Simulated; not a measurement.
**NaCdCl3 (model cell, started as cubic perovskite with Cd in the octahedra): following an unstable mode**

Wanted: the energy along a soft mode of NaCdCl3 (model cell, started as cubic perovskite with Cd in the octahedra) and the structure at the end.

Method: DFT r2SCAN, scalar-relativistic, plane waves, PAW; PAW set soft_1.

The structure was built from a prototype and need not be the compound's stable phase.

## Step 1: Starting point

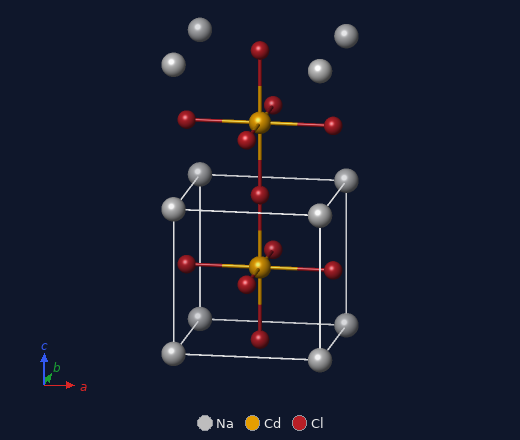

Start, viewed slightly off an axis; sodium light grey, cadmium orange, chlorine red. 1×1×2 cells are drawn. Some periodic images of atoms are drawn too.

## Step 2: Phonons on a q mesh

The cell comes from relaxations at this level that are not shown. Stability and thermal properties need the whole zone. Linear response on a 2×2×2 q mesh gives force constants as far as a supercell of that size would, and the tensors from the zone-centre run are typed in so that the long-range dipole term is interpolated apart.

Input file input.yaml:

```yaml
crystal:
  lattice:
    - [5.169590516, 0.0, 0.0]
    - [0.0, 5.169590516, 0.0]
    - [0.0, 0.0, 5.169590516]
  atoms:
    - { symbol: Na, position: [0.0, 0.0, 0.0] }
    - { symbol: Cd, position: [0.5, 0.5, 0.5] }
    - { symbol: Cl, position: [0.5, 0.5, 0.0] }
    - { symbol: Cl, position: [0.5, 0.0, 0.5] }
    - { symbol: Cl, position: [0.0, 0.5, 0.5] }
kpoints:
  mp_grid: { grid: [6, 6, 6] }
hamiltonian:
  xc: r2scan
  pseudopotentials: { kind: paw, paw: { folder: soft_1 } }
scf:
  occupations: { method: fixed }
output:
  eigenvalues: true
phonons:
  method: dfpt
  qmesh: [2, 2, 2]
  temperatures: { t_max: 1000, t_step: 50 }
  qpath:
    path:
      - [[0.0, 0.0, 0.0], [0.0, 0.5, 0.0], [0.5, 0.5, 0.0], [0.0, 0.0, 0.0], [0.5, 0.5, 0.5], [0.0, 0.5, 0.0]]
      - [[0.5, 0.5, 0.5], [0.5, 0.5, 0.0]]
    npoints: 10
  non_analytic_term:
    high_frequency_dielectric_tensor: [[2.8991, 0.0, 0.0], [0.0, 2.8991, 0.0], [0.0, 0.0, 2.8991]]
    born_effective_charges:
      - { species: Na, tensor: [[1.2791, 0.0, 0.0], [0.0, 1.2791, 0.0], [0.0, 0.0, 1.2791]] }
      - { species: Cd, tensor: [[2.5923, 0.0, 0.0], [0.0, 2.5923, 0.0], [0.0, 0.0, 2.5923]] }
      - { species: Cl, tensor: [[-0.862, 0.0, 0.0], [0.0, -0.862, 0.0], [0.0, 0.0, -2.1475]] }
      - { species: Cl, tensor: [[-0.862, 0.0, 0.0], [0.0, -2.1475, 0.0], [0.0, 0.0, -0.862]] }
      - { species: Cl, tensor: [[-2.1475, 0.0, 0.0], [0.0, -0.862, 0.0], [0.0, 0.0, -0.862]] }
    source: "zone-centre run at this cell"
```

Launch:

```
$ dft run input.yaml --threads 4 --pin off --max-ram 16384MiB --backend cpu --events-out ev --progress --plain --runs-dir out
```

Numbers of over 12 decimals in the logs are rounded to 6 here.

The log of the run:

```text
Engine: dft, aarch64-unknown-linux-gnu
Pseudopotentials: kind: paw
Pseudopotential: Na, paw, valence charge 9, recommended cutoff 500 eV (meta_gga), soft_1/Na.paw
Pseudopotential: Cd, paw, valence charge 20, recommended cutoff 500 eV (meta_gga), soft_1/Cd.paw
Pseudopotential: Cl, paw, valence charge 7, recommended cutoff 500 eV (meta_gga), soft_1/Cl.paw
Functional definition: r2SCAN
  parameter k0 = 0.174
  parameter k1 = 0.065
  parameter a1 = 4.9479
  exchange = r2scan_x(k0 = k0, k1 = k1, a1 = a1)
  correlation = r2scan_c
Crystal: 5 atoms, lattice volume = 138.156 Å³
Basis set: ecut = 500 eV, 3431 PW (Γ), exchange–correlation on 400×400×400 points (1000 copies of the dense FFT grid, shifted against one another)
Bands: 30, of which v1, the nominal top of the filled ones, is band 25 counted from 1 (24 counted from 0)
Symmetry: 48 space group operations
k-points: 80 of 216 (irreducible under 2 space group operations, time reversal used)
Non-local potential: Na, projectors of the file, l = 0: 3, l = 1: 2, l = 2: 1
Non-local potential: Cd, projectors of the file, l = 0: 3, l = 1: 2, l = 2: 2, l = 3: 1
Non-local potential: Cl, projectors of the file, l = 0: 2, l = 1: 2, l = 2: 1
PAW form: soft (Blöchl's): semilocal exchange-correlation on the pseudo side does not see the compensation charge
PAW frozen core: Na, regenerated for the run's functional (the file was generated under x = pbe(κ = 0.804, μ = 0.219515), c = pbe(β = 0.066725))
PAW frozen core: Cd, regenerated for the run's functional (the file was generated under x = pbe(κ = 0.804, μ = 0.219515), c = pbe(β = 0.066725))
PAW frozen core: Cl, regenerated for the run's functional (the file was generated under x = pbe(κ = 0.804, μ = 0.219515), c = pbe(β = 0.066725))
PAW one-centre angular grid: Na, 302 points (default); XC on 317 of its mesh's 2451 points in the sphere
PAW one-centre angular grid: Cd, 590 points (default); XC on 160 Gauss nodes
PAW one-centre angular grid: Cl, 302 points (default); XC on 160 Gauss nodes
Initial density: superposition of atomic densities (chi_scale 0.1, normalization cell, long waves kept (reshape's long-wave potential 0.01 eV rms))
Initial wavefunctions: pseudopotential atomic-orbital guess
Functional: x = r2scan, c = r2scan; τ floored in thin density (d = 2e-4 eV/Å³)
SCF iter   1: F=—  HF=-13016.865731 eV  |F-HF|=—  |Δ(HF+E_count)|=         —  Δρ=6.69e-2  dr2=5.35e0  dr2_τ=1.29e-2  ethr=3.10e-3  ⟨swp⟩=5.0  Hψ=8768  notcnv=0  defer=225
preconditioner: auto → Resta (q_TF=auto, 2.303 Å⁻¹)  ε∞=3.0  [insulator: Δε(μ)=1.446 eV  Ē_g=12.932 eV  n_scr=26 (ndim 8)  ℏωp=18.4 eV  f_vac=0.056  ε∞_Penn≈3.0]
SCF iter   2: F=—  HF=-13014.963367 eV  |F-HF|=—  |Δ(HF+E_count)|=    1.90e0  Δρ=1.90e-2  dr2=4.72e-1  dr2_τ=7.40e-2  ethr=3.10e-3  ⟨swp⟩=3.0  Hψ=5516  notcnv=0  defer=226
SCF iter   3: F=—  HF=-13014.886473 eV  |F-HF|=—  |Δ(HF+E_count)|=   7.69e-2  Δρ=7.00e-3  dr2=6.16e-2  dr2_τ=2.14e-3  ethr=9.44e-4  ⟨swp⟩=3.0  Hψ=4269  notcnv=0  defer=238
SCF iter   4: F=—  HF=-13014.892054 eV  |F-HF|=—  |Δ(HF+E_count)|=   5.58e-3  Δρ=1.23e-3  dr2=2.48e-3  dr2_τ=1.50e-4  ethr=1.23e-4  ⟨swp⟩=3.0  Hψ=4956  notcnv=0  defer=238
SCF iter   5: F=—  HF=-13014.893210 eV  |F-HF|=—  |Δ(HF+E_count)|=   1.16e-3  Δρ=4.20e-4  dr2=1.85e-4  dr2_τ=1.23e-5  ethr=4.95e-6  ⟨swp⟩=3.0  Hψ=4242  notcnv=0  defer=238
SCF iter   6: F=—  HF=-13014.893395 eV  |F-HF|=—  |Δ(HF+E_count)|=   1.86e-4  Δρ=6.57e-5  dr2=5.60e-6  dr2_τ=7.85e-7  ethr=3.70e-7  ⟨swp⟩=2.0  Hψ=4136  notcnv=0  defer=238
SCF iter   7: F=—  HF=-13014.893410 eV  |F-HF|=—  |Δ(HF+E_count)|=   1.47e-5  Δρ=1.33e-5  dr2=2.93e-7  dr2_τ=2.12e-8  ethr=1.12e-8  ⟨swp⟩=2.0  Hψ=3971  notcnv=0  defer=232
SCF iter   8: F=—  HF=-13014.893415 eV  |F-HF|=—  |Δ(HF+E_count)|=   5.18e-6  Δρ=4.47e-6  dr2=2.99e-8  dr2_τ=2.76e-9  ethr=5.87e-10  ⟨swp⟩=2.0  Hψ=4071  notcnv=0  defer=206
SCF iter   9: F=—  HF=-13014.893415 eV  |F-HF|=—  |Δ(HF+E_count)|=   1.26e-8  Δρ=8.06e-7  dr2=9.55e-10  dr2_τ=1.81e-10  ethr=5.99e-11  ⟨swp⟩=2.0  Hψ=3996  notcnv=0  defer=206
SCF iter  10: F=—  HF=-13014.893415 eV  |F-HF|=—  |Δ(HF+E_count)|=   1.06e-9  Δρ=1.64e-7  dr2=5.28e-11  dr2_τ=2.25e-12  ethr=1.91e-12  ⟨swp⟩=2.0  Hψ=3920  notcnv=0  defer=206
SCF iter  11: F=-13014.893415 eV  HF=-13014.893415 eV  |F-HF|=5.46e-12  |Δ(HF+E_count)|=  8.00e-11  Δρ=2.79e-8  dr2=1.37e-12  dr2_τ=5.51e-14  ethr=1.00e-12  ⟨swp⟩=15.7  Hψ=15916  notcnv=0
SCF 1 converged in 11 iterations: F = -13014.893415 eV  dr2 = 1.37e-12
  greatest PAW one-centre occupation: 1.002 electrons in one spin orbital (limit 2), on the Na atom at site 0 (counted from 0), in its partial waves of l = 0
DFPT response loops at Γ: preconditioner auto → none (the input reference at scf.mixing.eps_inf says where Resta's filter doesn't serve); β = 0.50; Broyden in place of MSR1
NSCF: frozen V_eff on 20 k-points
NSCF: frozen V_eff on 128 k-points
DFPT response loops at q = (0, 0, -0.5) (fractional): mixed as the last ones told, above
NSCF: frozen V_eff on 128 k-points
DFPT response loops at q = (0, -0.5, -0.5) (fractional): mixed as the last ones told, above
NSCF: frozen V_eff on 128 k-points
DFPT response loops at q = (-0.5, -0.5, -0.5) (fractional): mixed as the last ones told, above
SCF converged after 11 iterations
Free energy (F): -13014.893415 eV
Harris-Foulkes:  -13014.893415 eV  (|F-HF|=5.46e-12)
Internal energy: -13014.893415 eV  (E = F + TS)
E sigma→0 (E₀):  -13014.893415 eV
Fermi energy:    1.932141 eV
--- Per-component energies (eV) ---
  E_band       = -918.343885
  E_kinetic    = 1011.273431
  E_local      = -7014.423978  (includes V_loc(G=0)·N_el)
  E_nonlocal   = 496.725272
  E_hartree    = 2951.079612
  E_xc         = -493.621828
  E_vxc        = -651.433688  (∫ρ·V_xc dr)
  E_paw        = -6423.840105  (= ΣΔE_a)
  E_vpaw       = -702.340917  (= ΣTr[D̂ρ^β])
  E_aug_tail   = 0.000003  (compensation charges beyond the density's cutoff)
  E_vtau       = 39.696793  (kinetic-family band-sum trace: ∫τ·v_τ [+ j·A + Jᵃ·Aᵃ] dr)
  E_ewald      = -3541.085570
  E_core_change = -1.000252  (= ΣΔE_core)
  E_smearing   = -0.000000  (= −TS)
  E_closure    = -0.000000  (closes the sum)
  Σ components = -13014.893415   (vs F -13014.893415, Δ=0.00e0)
--- Band table (eV; the first three rows and the last of 80) ---
  k-point 0: bands = [... 21 lower, 0.9713, 1.1072, 1.1072, 1.1072, 4.5247, 6.4476, 10.4231, 10.4231, ... 1 higher]
  k-point 1: bands = [... 21 lower, 0.9469, 0.9469, 1.0846, 1.0846, 5.0534, 6.7244, 10.2286, 10.7348, ... 1 higher]
  k-point 2: bands = [... 21 lower, 0.8648, 0.8648, 1.0646, 1.0646, 6.2813, 7.4458, 9.5548, 11.2896, ... 1 higher]
  k-point 79: bands = [... 21 lower, 1.6157, 1.6157, 1.9321, 1.9321, 7.3886, 9.0814, 9.0814, 9.0814, ... 1 higher]
--- Phonons (Γ-DFPT): 4 representative perturbations + reference, on 80 of 216 k-points (Σ response iterations 26) ---
  k mesh reduced under 2 symmetry operations, with k and −k counted as one. Each operation leaves every solved perturbation unchanged. A smaller set is not considered because the functional reads the kinetic-energy density
  ASR residual: 6.859e-5 → 0.000e0 eV/Å²; symmetrization residual: 1.035e-5 eV/Å²
  ASR residual per site (eV/Å²): 6.86e-5 1.77e-5 1.73e-5 1.73e-5 1.73e-5
  Γ frequencies (cm⁻¹): -92.78 -92.78 -92.78 0.00 0.00 0.00 11.13 11.13 11.13 75.55 75.55 75.55 266.84 266.84 266.84
--- Phonons (arbitrary-q DFPT): 4 irreducible q on the 2×2×2 mesh ---
  q = [0.0000, 0.0000, 0.0000] (star 1, of the zone-centre solve; hermiticity 2.65e-6, symmetrization 4.70e-8): -92.78 -92.78 -92.78 -0.00 0.00 0.00 11.13 11.13 11.13 75.55 75.55 75.55 266.84 266.84 266.84
  q = [0.0000, 0.0000, -0.5000] (star 3, 9 solved perturbations in 504 linear systems a pass and spin channel, the states on 64 of 216 k-point pairs; hermiticity 2.11e-6, symmetrization 8.87e-12): -84.42 -84.42 -23.05 -23.05 28.94 57.66 61.61 61.61 63.51 63.51 88.58 144.57 266.08 266.08 277.09
  q = [0.0000, -0.5000, -0.5000] (star 3, 9 solved perturbations in 504 linear systems a pass and spin channel, the states on 64 of 216 k-point pairs; hermiticity 2.63e-6, symmetrization 1.11e-12): -88.72 -84.66 -84.66 -71.72 47.19 47.19 59.88 86.61 86.61 113.88 148.58 148.58 174.77 265.52 298.69
  q = [-0.5000, -0.5000, -0.5000] (star 1, 4 solved perturbations in 184 linear systems a pass and spin channel, the states on 64 of 216 k-point pairs; hermiticity 1.41e-6, symmetrization 1.28e-11): -88.86 -88.86 -88.86 -86.29 -86.29 -86.29 122.00 122.00 122.00 141.94 141.94 141.94 173.93 173.93 318.05
  sum rule: each row above includes the acoustic sum rule's correction from the zone centre's row sums; it moved no ω² by more than (0.90 cm⁻¹)²
  mesh force constants: q→R imaginary residual 3.98e-18; ASR residual 6.859e-5 → 0.000e0 eV/Å²; symmetrization residual 8.882e-15 eV/Å²
  interpolated dispersion: 63 rows × 15 modes
  density of states and harmonic sums: on the 12×12×12 q-mesh, interpolated from the force constants of a 2×2×2 supercell (with the dipole–dipole term of supplied tensors)
  largest difference from the sums on the solved wave vectors: F 1.57e-1 eV, S 2.01e-4 and C_V 5.11e-5 eV/K
  zero-point energy: 0.086093 eV/cell   skipped modes (ω ≤ 0): 416, of them read as no rigid motion or as one in doubt: 413 (5.010e0 modes/cell left out, lowest -92.78 cm⁻¹)   left out of the sums: 3.34e-1 of the cell's modes: C_V's classical limit lies that fraction below 3 k_B per atom; for a crystal, a wire or a layer, F and S can be off by more, and a phonons.interpolated_qmesh denser along its periods is the remedy for the sampling
```

It took 16 min on 4 threads of Arm Neoverse V2, shared host; peak memory 14 GiB; 64 min of CPU time.

The column dr2 measures how far the density is from self-consistency, as an energy; F and HF (Harris–Foulkes) agree once it is small.

This step gave:

* gap on the k-mesh: 2.593 eV
* volume per atom: 27.63 Å³
* sum-rule residual before enforcement: 6.86e-5 eV/Å²
* lowest frequency on the path: -92.78 cm⁻¹
* point group: m-3m
* highest frequency on the path or at a solved wavevector: 318.1 cm⁻¹
* highest optical mode at the zone centre (no LO-TO term): 266.8 cm⁻¹
* lowest optical zone-centre mode: -92.78 cm⁻¹
* lowest mode on the q mesh (acoustic modes at Γ apart): -92.78 cm⁻¹

Frequencies (cm⁻¹) solved at each irreducible wavevector; negative means imaginary. Frequencies by wavevector, by row:

```
q in reciprocal lattice units  star  mode 1  mode 2  mode 3  mode 4  mode 13  mode 14  mode 15
                        0 0 0     1   -92.8   -92.8   -92.8       0    266.8    266.8    266.8
                     0 0 -0.5     3   -84.4   -84.4   -23.1   -23.1    266.1    266.1    277.1
                  0 -0.5 -0.5     3   -88.7   -84.7   -84.7   -71.7    174.8    265.5    298.7
               -0.5 -0.5 -0.5     1   -88.9   -88.9   -88.9   -86.3    173.9    173.9    318.1
```

Interpolated from a 2×2×2 q mesh, with the LO-TO term (at Γ the limit along the path; where Γ stands inside the path, tables give the limit on arrival). The phonon branches at the labelled points (cm⁻¹):

```
    point  branch 1  branch 2  branch 3  branch 4  branch 12  branch 13  branch 14  branch 15
        Γ       -93       -93         0         0        110        267        267        305
        X       -84       -84       -23       -23        145        266        266        277
        M       -89       -85       -85       -72        149        175        266        299
        Γ       -93       -93         0         0        110        267        267        305
        R       -89       -89       -89       -86        142        174        174        318
        X       -84       -84       -23       -23        145        266        266        277
jump to R       -89       -89       -89       -86        142        174        174        318
        M       -89       -85       -85       -72        149        175        266        299
```

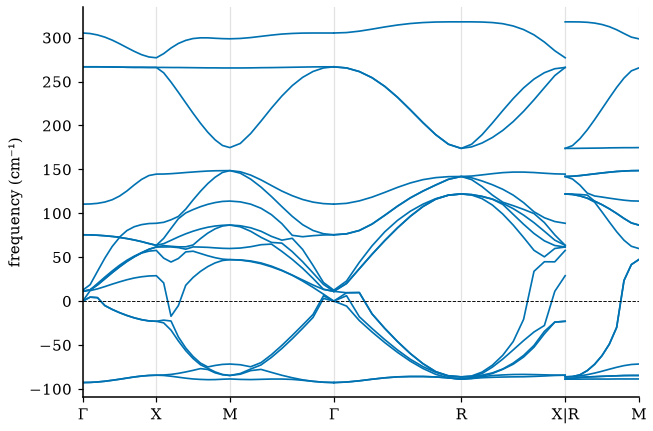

Phonon branches along the path.

Symmetry leaves 4 wavevectors to solve. The lowest mode among them, the acoustic zeros apart, lies at Γ and is imaginary, 92.8i cm⁻¹, so the energy falls along it.

## Step 3: The mode frozen in, largest atomic shift 0 Å

The mode followed lies at Γ with frequency 92.8i cm⁻¹ and is 3-fold degenerate, the softest among the wavevectors solved. At small amplitude the distorted cell has space group no. 99 by a symmetry search on the positions. The undistorted cell that holds it gives the zero of energy on the same k mesh.

input.yaml, the sections that differ from step 2:

```yaml
scf:
  occupations: { method: gaussian, width: 0.02 }
output:
  forces: true
  stress: true
  eigenvalues: true
# crystal, kpoints, hamiltonian: as in step 2
# phonons: removed
```

The log of the run:

```text
[...]
Crystal: 5 atoms, lattice volume = 138.156 Å³
Basis set: ecut = 500 eV, 3431 PW (Γ), exchange–correlation on 160×160×160 points (64 copies of the dense FFT grid, shifted against one another)
Bands: 30, of which v1, the nominal top of the filled ones, is band 25 counted from 1 (24 counted from 0)
Symmetry: 48 space group operations
[...]
k-points: 20 of 216
[...]
P = ⅓ Tr σ = -0.0078 GPa (-0.078 kbar)
--- Band table (eV; the first three rows and the last of 20) ---
  k-point 0: bands = [... 21 lower, 0.9712, 1.1071, 1.1071, 1.1071, 4.5246, 6.4476, 10.4230, 10.4230]
  k-point 1: bands = [... 21 lower, 0.9468, 0.9468, 1.0845, 1.0845, 5.0533, 6.7245, 10.2286, 10.7347]
  k-point 2: bands = [... 21 lower, 0.8647, 0.8647, 1.0645, 1.0645, 6.2812, 7.4458, 9.5547, 11.2896]
  k-point 19: bands = [... 21 lower, 1.6156, 1.6156, 1.9320, 1.9320, 7.3887, 9.0813, 9.0813, 9.0813]
[key lines of the parts left out:]
SCF converged after 8 iterations
Free energy (F): -13014.893415 eV
Fermi energy:    3.228345 eV
```

The job ended after 3 s (4 threads; peak memory 0.7 GiB; 11 s of CPU time).

Numbers from this step:

```yaml
pressure: -0.007820 GPa
energy_from_the_undistorted_cell: 0 meV/atom
```

At this level the gap is 2.59 eV on the k-mesh of the self-consistent run, which can miss the band edges.

## Step 4: The mode frozen in, largest atomic shift 0.6 Å

The atoms are moved along the unstable eigenvector, the largest shift by 0.6 Å, with the cell fixed.

input.yaml, the sections that differ from step 3:

```yaml
crystal:
  lattice:
    - [5.169590516, 0.0, 0.0]
    - [0.0, 5.169590516, 0.0]
    - [0.0, 0.0, 5.169590516]
  atoms:
    - { symbol: Na, position: [0.0, 0.1160633513, 0.0] }
    - { symbol: Cd, position: [0.5, 0.5012295908, 0.5] }
    - { symbol: Cl, position: [0.5, 0.4644865557, 0.0] }
    - { symbol: Cl, position: [0.5, -0.008140753, 0.5] }
    - { symbol: Cl, position: [0.0, 0.4644865557, 0.5] }
# kpoints, hamiltonian, scf, output: as in step 3
```

The log of the run:

```text
[...]
Crystal: 5 atoms, lattice volume = 138.156 Å³
Basis set: ecut = 500 eV, 3431 PW (Γ), exchange–correlation on 160×160×160 points (64 copies of the dense FFT grid, shifted against one another)
Bands: 30, of which v1, the nominal top of the filled ones, is band 25 counted from 1 (24 counted from 0)
Symmetry: 8 space group operations
[...]
P = ⅓ Tr σ = 0.2243 GPa (2.243 kbar)
--- Band table (eV; the first three rows and the last of 40) ---
  k-point 0: bands = [... 21 lower, 0.8562, 1.0197, 1.1113, 1.1113, 4.4581, 6.6064, 10.2397, 10.6264]
  k-point 1: bands = [... 21 lower, 0.7946, 0.9878, 1.0148, 1.1112, 4.9795, 6.8790, 10.3188, 10.6812]
  k-point 2: bands = [... 21 lower, 0.6616, 0.9059, 0.9830, 1.1135, 6.1764, 7.5892, 9.7201, 11.3298]
  k-point 39: bands = [... 21 lower, 1.5890, 1.5890, 1.7617, 1.8715, 7.5618, 8.9765, 8.9957, 8.9957]
[key lines of the parts left out:]
SCF converged after 8 iterations
Free energy (F): -13015.027577 eV
Fermi energy:    3.164826 eV
```

It took 8.4 s on 4 threads; peak memory 0.67 GiB.

Numbers from this step:

* pressure: 0.2243 GPa
* gap on the k-mesh: 2.587 eV
* energy from the undistorted cell: -26.83 meV/atom

The energy, extrapolated to zero smearing, is -26.83 meV/atom against the undistorted cell.

The run ends at a pressure of 0.22 GPa, with forces up to 0.26 eV/Å.

## Step 5: Energy along the mode, all amplitudes (two of the runs are shown above)

An imaginary frequency means negative curvature, so the energy should fall and then rise again as anharmonic terms take over.

Numbers from this step:

```yaml
depth_at_the_lowest_point_sampled: 26.83 meV/atom
largest_atomic_shift_at_that_point: 0.6 Å
```

The energy from the parent by largest atomic shift:

```
largest atomic shift (Å)  energy from the parent (meV/atom)
                   0.000                                  0
                   0.040                             -0.151
                   0.080                             -0.602
                   0.140                              -1.83
                   0.220                              -4.43
                   0.320                              -9.06
                   0.450                              -16.8
                   0.600                              -26.8
```

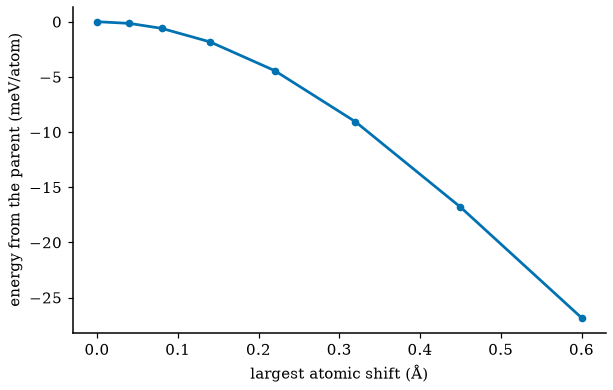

Energy from the parent, plotted against largest atomic shift.

Displacement at unit largest shift by atom:

```
atom  x (Å)  y (Å)  z (Å)  size
 Na1   0.00   1.00   0.00  1.00
 Cd2   0.00   0.01   0.00  0.01
 Cl3   0.00  -0.31   0.00  0.31
 Cl4   0.00  -0.07   0.00  0.07
 Cl5   0.00  -0.31   0.00  0.31
```

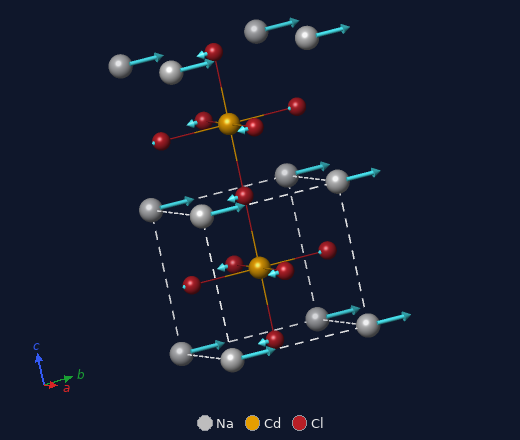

Displacement at unit largest shift as arrows, the longest 1 Å. 1×1×2 cells are drawn. Some periodic images of atoms are drawn too.

The lowest of the steps tried is the last one, at 0.6 Å, 26.8 meV/atom below the parent; the bottom of the well need not coincide with a step.

(Part 1 of 3 ends here.)

[Logs are printed without paths, hosts, clocks, repeated set-up lines and the standing remarks that a program may print on its own settings, such as how far it seeks lower states.]

[Hosts, paths, dates, database ids (printed as entryN), source tags and the programs' standing remarks are cut or masked in the printed files.]
